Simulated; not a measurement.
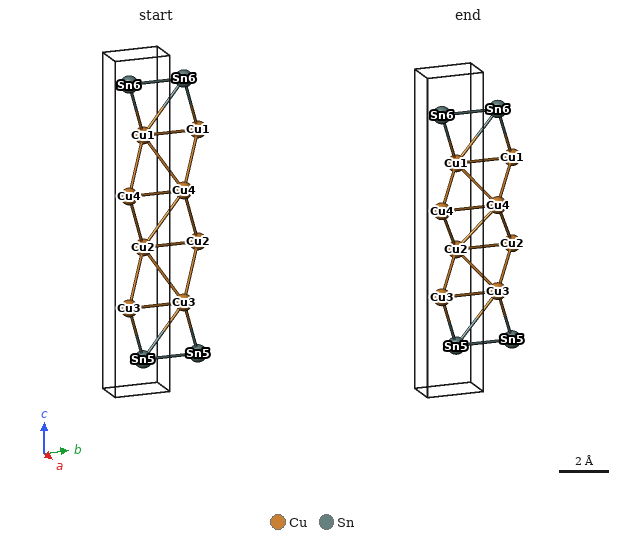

The structure of solid Cu$_{2}$Sn (a generated structure, set up in P-3m1) (coarse preliminary run) before (left) and after (right) a relaxation, at one scale.

Style: ball-and-stick. Shown: the cell of the calculation, repeated 1 × 2 × 1 with one cell outlined, slightly off an axis.

The calculation used an electronic-structure code, DFT PBE, scalar-relativistic, plane waves, PAW. Set-up: plane-wave cutoff 420 eV; k-point mesh 6 × 6 × 2; occupations gaussian; smearing width 0.1 eV; no spin polarisation; cell and atoms relaxed; force threshold 0.04 eV/Å; at most 70 steps.

Question: Summarise the run.

Answer: The largest moves relative to the cell, 0.65 Å, are those of Cu1 and Cu3. Cu3 goes along +c. Largest moves by element: Cu 0.65 Å, Sn 0.64 Å. The volume changes by −0.6 %, with a = b 2.967 → 3.035 Å (+2.3 %), c 14.072 → 13.370 Å (−5.0 %). Among the contacts that change: Sn5–Sn6 2.904 → 3.913 Å, Cu1–Cu4 2.904 → 2.504 Å, Cu2–Cu4 2.904 → 2.525 Å, Cu1–Cu1 2.967 → 3.035 Å. Near contacts open: Sn5–Sn6 (2.90 → 3.91 Å). The space group stays P-3m1 (No. 164). After 6 accepted moves (7 points after the start) the energy has fallen by 395 meV per atom. Largest force component: 3.8 eV/Å at the start, 0.026 eV/Å at the end. Pressure: 2.80 GPa at the start and −0.10 GPa at the end. At 1 point the geometry stayed and the basis and grid were re-selected for the new cell (energy shift of 0.1 meV per atom at most each time).

Time and hardware: the PBE cell relaxation behind this (6 atoms in its input) took 24 s (wall time) on one thread of Intel Xeon 6975P-C (Granite Rapids), with a peak memory of 0.48 GiB. The command was `dft run input.yaml --threads 1 --pin off --max-ram 2560MiB --backend cpu --events-out ev --progress --plain --runs-dir out`. The host was shared, and the program was a development build.
